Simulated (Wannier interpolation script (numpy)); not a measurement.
# Spin Hall conductance of a 2H TaS₂ monolayer

A single layer of TaS₂ in the 2H form, a = 3.343 Å in the plane, relaxed without spin–orbit coupling. PBE with spin–orbit coupling in Quantum ESPRESSO, Wannier interpolation from 5 × 5 × 1 to 180 × 180 × 1 k-points, with Fermi occupations at 100 K. The spin points along the normal z, the current along x and the field along y; exchanging x and y turns the sign.

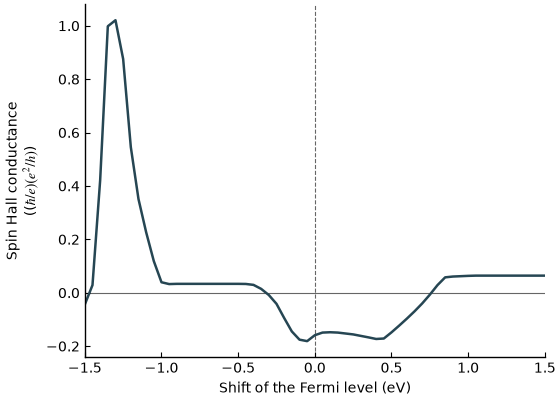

At the Fermi level the spin Hall conductance is −0.16 (ħ/e)(e²/h), and between −0.18 and −0.15 within 0.1 eV to either side. The curve lies farthest from zero at −1.30 eV, with 1.02 (ħ/e)(e²/h). The horizontal axis shifts the Fermi level through fixed bands, a rough stand-in for doping or alloying. Only the intrinsic part is computed, which comes from the bands of the perfect crystal; scattering at impurities adds to it in experiment.

Measured cost of this study's runs, whether or not they are used above (PBE, spin-orbit, TaS2, 3 atoms, cutoff 530.6 eV), on shared hosts:

| program | run | k-mesh | hardware | wall time |
| --- | --- | --- | --- | --- |
| Quantum ESPRESSO's pw.x | SCF | 7×7×1 | 4 MPI ranks of Arm Neoverse V2 | 13 s |
| Quantum ESPRESSO's pw.x | states at fixed density | 5×5×1 | 4 MPI ranks of Arm Neoverse V2 | 2.2 min |
| Wannier interpolation script | sums over meshes up to 180×180×1 | 5×5×1 | 4 threads of Arm Neoverse V2 | 5.7 s |

Each time is that of one step. Some steps read the files of earlier runs, which need not all be listed here.
